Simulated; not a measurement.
# antimonene 5 layers, AA': dipole of the cell against applied field, fitted and tested on a withheld row

System: antimonene 5 layers, AA', 10 Sb in the cell. Cell as run: a = 4.066, b = 4.066, c = 42.315 Å, angles 90.0, 90.0, 120.0°, 10 atoms. From the study “5-layer antimonene (AA') in a perpendicular field”.

Method: plane-wave DFT, PBE-D3(BJ), built-in PAW; response to a field along the normal, atoms held. The program's warnings: xc potential rough in thin density. Semilocal functionals give gaps that are too small, and excitons are not included. Spin-orbit coupling is left out, which matters for the bands of elements this heavy.

Results; the value marked ? is withheld:

```
applied field (V/Å)  dipole of the cell (e·Å)
               -0.1                   -0.1885
                  0                    0.0000
                0.1                         ?
                0.2                    0.3802
                0.3                    0.5840
```

Q: Choose a law, fit it, and give the withheld dipole of the cell (applied field = 0.1 V/Å).

**Law.** In a weak field the induced dipole is proportional to the field, so the points should lie on a straight line whose intercept is the permanent dipole. In symbols, p = c0 + c1 F, with dipole of the cell in e·Å.

**Fit.** Least squares on 4 rows: the means are 0.1 for F and 0.193925 for the value; the sums about the means are Sxx = 0.1 and Sxy = 0.19252. So c1 = Sxy/Sxx = 1.9252 and c0 = 0.193925 − c1 × 0.1 = 0.001405.

```
applied field (V/Å)  computed       fit  computed − fit
               -0.1   -0.1885  -0.19112         0.00262
                  0    0.0000   0.00140        -0.00140
                0.2    0.3802   0.38645        -0.00625
                0.3    0.5840   0.57896         0.00504
```

The slope, 1.93 e Å²/V, is the response of the cell; times 14.40 eV Å it is a polarisability volume α of 27.7 Å³. Over the cell's area of 14.32 Å², 4πα/A = 24.3 Å, which in a slab model is d (1 − 1/ε).

**Prediction.** At applied field = 0.1 V/Å the law predicts 0.19393 e·Å. The computed value is 0.1885 e·Å, 0.00543 below the prediction (2.8 % of it). The row lies between fitted rows, so this is an interpolation. The miss is 1.3 times the rms residual of the fit, 0.00428.

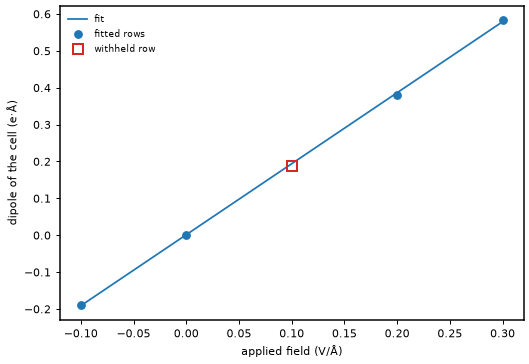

The rows, the fitted law and the withheld row.

Measured cost of this study's runs, whether or not they are used above (PBE-D3(BJ), Sb, 10 atoms, k-mesh 12×12×1, cutoff 420 eV), all on 4 threads of Arm Neoverse V2, shared host:

| run | runs | wall time |
| --- | --- | --- |
| SCF, bands and DOS | 1 | 81 s |
| SCF and bands | 4 | 84 to 90 s each |

[Logs are printed without paths, hosts, clocks, repeated set-up lines and the standing remarks that a program may print on its own settings, such as how far it seeks lower states.]

[Hosts, paths, dates, database ids (printed as entryN), source tags and the programs' standing remarks are cut or masked in the printed files.]

[Maps of the electrostatic potential energy from the program leave out the sawtooth potential of an applied field or a dipole correction, so their vacuum need not be flat; planar profiles and work functions include it.]
